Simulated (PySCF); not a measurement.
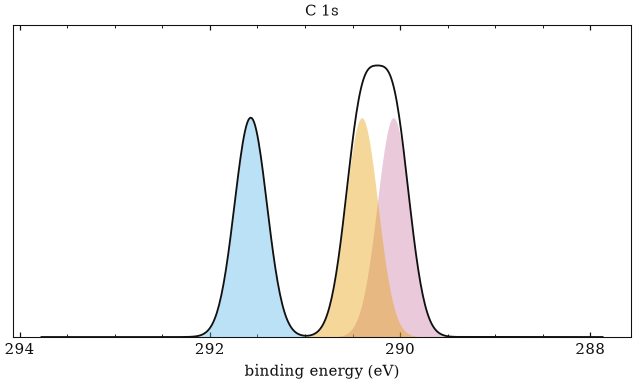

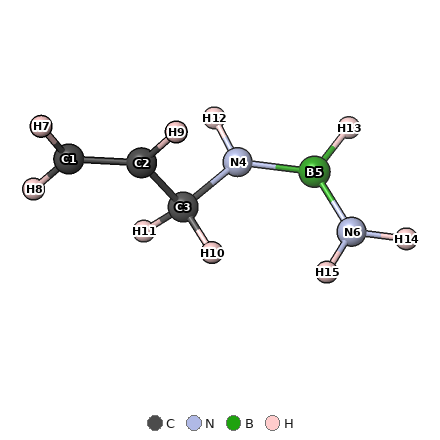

Simulated XPS of C₃H₉BN₂, SMILES C=CCNBN. Vertical core-electron binding energies by ΔSCF (SCAN, pcX-2 on the ionised atom, pcseg-1 elsewhere, spin-free X2C; PySCF 2.14.0, at a GFN2-xTB geometry (no frequency check)), gas phase, against the vacuum level. One atom of each kind was ionised; within a panel, areas follow the number of like atoms, Gaussians of 0.4 eV full width. Only the regions named are shown. Lines closer than the width merge in the curve.

Q: Which atoms give which peak?

A:
```csv
level,atoms,binding energy (eV)
C 1s,C3,291.6
C 1s,C2,290.4
C 1s,C1,290.1
```

Q: How large is the chemical shift across the C 1s region?

A: 1.5 eV, from C1 at 290.1 eV to C3 at 291.6 eV.

Note: one conformer of a flexible molecule; the tight-binding geometry is rougher than a DFT one and adds to the error.

Run time: the PySCF run behind this (15 atoms in its input) took 66 s (wall time) on one thread of Arm Neoverse V1, with a peak memory of 0.59 GiB. The host was shared with other jobs, which can slow a run.
